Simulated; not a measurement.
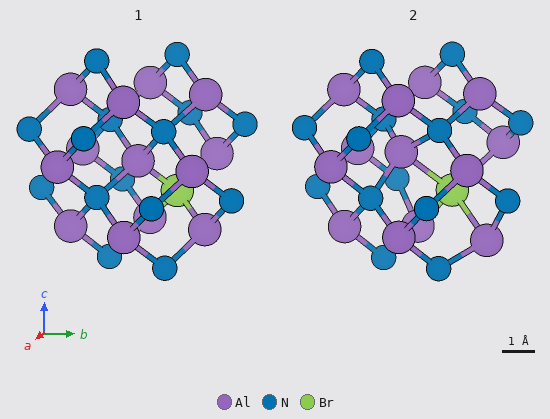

Two geometries of a defect cell of composition Al32N31Br, drawn at one scale. One is the start of a relaxation, the other its converged end. The picture is a ball-and-stick view of the atoms within 4.2 Å of the atom that moves most (axes of the cell of the calculation (origin shifted)), seen slightly off an axis.

These are results of DFT, PBEsol, PAW, plane waves, not measurements. Set-up: plane-wave cutoff 420 eV; k-point mesh 1 × 1 × 1; mesh shifted by (0.25, 0.25, 0.25); no spin polarisation; atoms relaxed in a fixed cell; force threshold 0.03 eV/Å; at most 80 steps.

Which one is relaxed?

Structure 2 is the relaxed one. The atoms of the start lie slightly off their symmetric places, so part of the fall in energy undoes that. The largest moves, 0.55 Å, are those of Al atoms. By element the largest moves are Al 0.55 Å, N 0.07 Å, Br 0.01 Å. The cell doesn't change. Some distances before and after: Al–Br 1.862 → 2.405 Å, Al–Br 1.907 → 2.405 Å, Al–N 1.959 → 1.839 Å, Al–N 1.937 → 1.838 Å. Bond angles that change, for instance: Al–N–Al 110.8° → 93.7°, Al–N–Al 110.0° → 93.7°, N–Al–Br 110.6° → 95.0°. After 7 geometry steps the energy has fallen by 11.611 eV per cell of the calculation. The largest force component goes from 9.2 to 0.0086 eV/Å. Cost: 31 s on 7 threads of Arm Neoverse-V2, peak memory 1.2 GiB.
